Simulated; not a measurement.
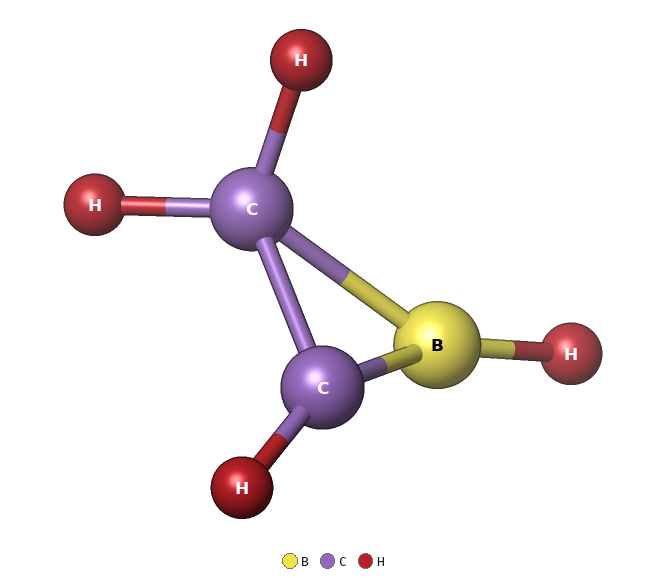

The picture shows the input geometry.

The calculation was set up as follows.

```yaml
crystal:
  periodic: [false, false, false]
  atoms:
    - {symbol: B, position_ang: [-0.913290, -0.205270, -0.408250]}
    - {symbol: C, position_ang: [0.337620, 0.429720, -0.734040]}
    - {symbol: C, position_ang: [0.303120, -0.096800, 0.636420]}
    - {symbol: H, position_ang: [-2.028530, -0.469830, -0.520150]}
    - {symbol: H, position_ang: [1.174530, 0.589780, -1.380750]}
    - {symbol: H, position_ang: [0.040420, 0.545220, 1.475010]}
    - {symbol: H, position_ang: [1.086110, -0.792830, 0.931760]}
basis:
  gaussian: {orbitals: def2-TZVP}
magnetization: {spin_polarized: true, initial_magnetization: 1}
hamiltonian: {xc: pbe0, dispersion: d4}
relax: {f_tol: 0.005, max_steps: 200}
```

Command:

```sh
dft run in.yaml --threads 2 --pin off --events-out ev --progress --plain --max-ram 4352MiB
```

What the program printed (its end):

```
705 factors; their error is unknown
mean field -2809.46654820 eV, -103.2459913215 hartree, gradient 1.1e-5 eV, S^2 0.758768; 1 other end points of the search recorded, 0 dependent functions left out
the calculation of the forces begins
reference -2809.46657693 eV, -103.2459923775 hartree; 11, 10 occupied and 106, 107 virtual orbitals, 705 factors
Total energy: -2809.53603391 eV, -103.2485448744 hartree
Atom 0 at    -0.897302    -0.185194    -0.382357 Å, force    -0.000544    -0.000610     0.001366 eV/Å
Atom 1 at     0.356766     0.435980    -0.730754 Å, force     0.000929     0.000171    -0.002052 eV/Å
Atom 2 at     0.320960    -0.093887     0.632358 Å, force     0.000766     0.000674    -0.000202 eV/Å
Atom 3 at    -2.031498    -0.486142    -0.520709 Å, force     0.000054     0.000144    -0.000161 eV/Å
Atom 4 at     1.167068     0.603945    -1.423511 Å, force    -0.000078     0.000394    -0.000000 eV/Å
Atom 5 at     0.016502     0.547564     1.472107 Å, force    -0.000515    -0.000394     0.000636 eV/Å
Atom 6 at     1.067485    -0.822276     0.952865 Å, force    -0.000612    -0.000378     0.000414 eV/Å
Dipole moment:     0.137486    -0.016130     0.054056 e Å
```

The PBE0-D4/def2-TZVP relaxation behind this (7 atoms in its input) took 16 s of wall time on 2 threads of Arm Neoverse V2. The host was shared, so the time is rough. The program was a development build.
